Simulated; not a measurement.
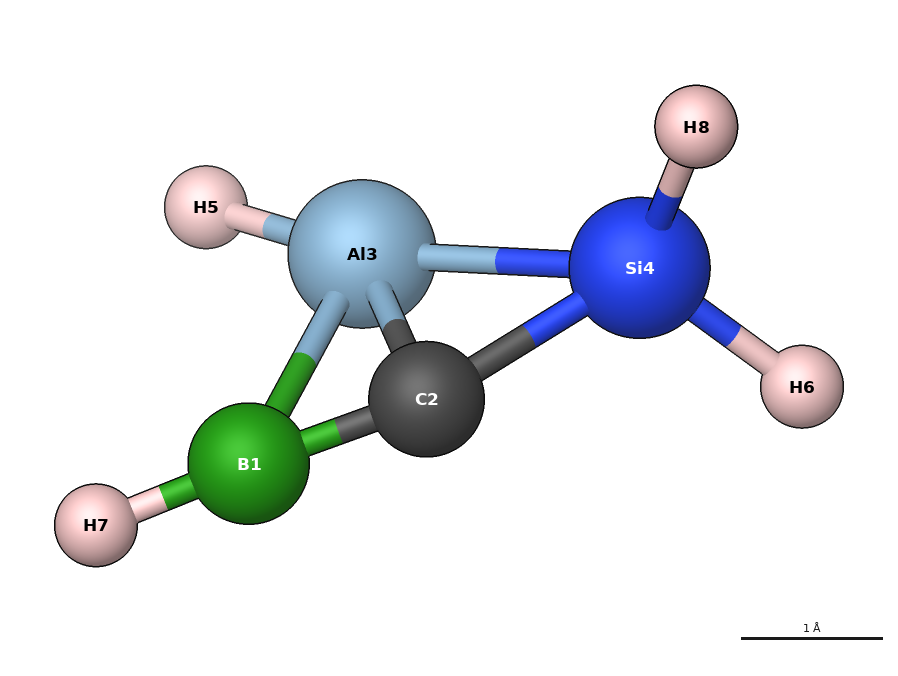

The computed structure is the end point of a PBE0-D4/def2-TZVP optimisation. No frequency run is at hand to confirm it as a minimum.

Which atoms are bonded, and how long are the bonds?

```json
{"bond": "B1–C2", "length (Å)": "1.354"}
{"bond": "B1–Al3", "length (Å)": "2.315"}
{"bond": "B1–H7", "length (Å)": "1.176"}
{"bond": "C2–Al3", "length (Å)": "1.997"}
{"bond": "C2–Si4", "length (Å)": "1.838"}
{"bond": "Al3–Si4", "length (Å)": "2.326"}
{"bond": "Al3–H5", "length (Å)": "1.572"}
{"bond": "Si4–H6", "length (Å)": "1.485"}
{"bond": "Si4–H8", "length (Å)": "1.485"}
```

The PBE0-D4/def2-TZVP run behind this (8 atoms in its input) needed 15 s of wall time on 2 threads of Intel Xeon 6975P-C. The host was shared, and the program was a development build.
